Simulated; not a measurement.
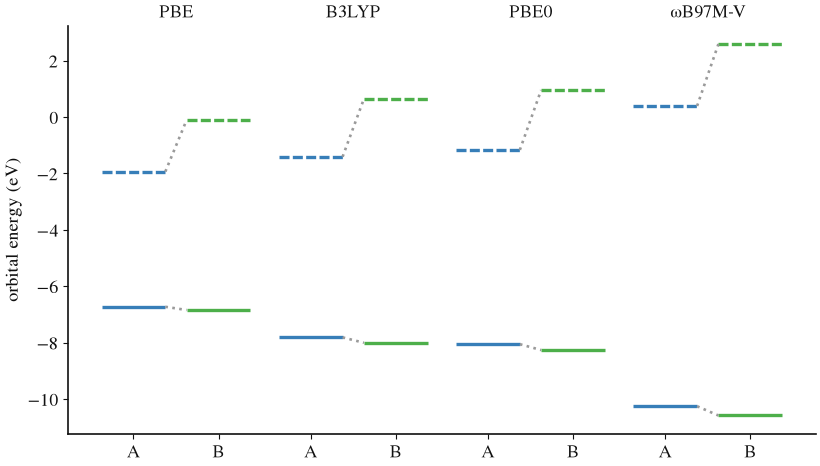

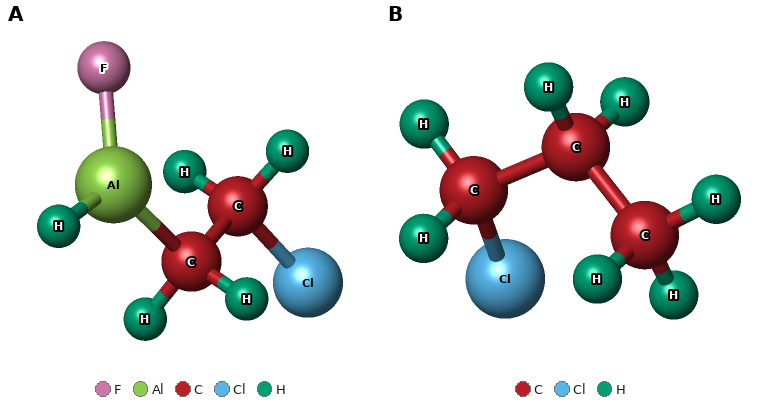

One change: A, C₂H₅AlClF (SMILES [F][AlH][CH2]CCl), becomes B, C₃H₇Cl (SMILES CCCCl). AlHF (bound through Al) on C is replaced by CH₃. HOMO (solid) and LUMO (dashed) computed in def2-TZVPP at PBE0-D4/def2-TZVP geometries, both minima by their frequencies, gas phase. Empty levels above zero depend strongly on the basis.

Question: What does the change do to HOMO and LUMO?

Answer: PBE: the HOMO falls by 0.11 eV, the LUMO rises by 1.83 eV, and the separation goes from 4.79 to 6.74 eV. B3LYP: the HOMO falls by 0.19 eV, the LUMO rises by 2.05 eV, and the separation goes from 6.41 to 8.65 eV. PBE0: the HOMO falls by 0.21 eV, the LUMO rises by 2.12 eV, and the separation goes from 6.89 to 9.22 eV. ωB97M-V: the HOMO falls by 0.33 eV, the LUMO rises by 2.20 eV, and the separation goes from 10.65 to 13.17 eV.

Question: Do the functionals agree on the effect?

Answer: They agree on the direction for both levels; the HOMO shift lies between −0.33 and −0.11 eV and the LUMO shift between 1.83 and 2.20 eV, while the separations themselves differ by up to 6.4 eV between functionals.

Known limits of this run: one conformer of each flexible molecule.
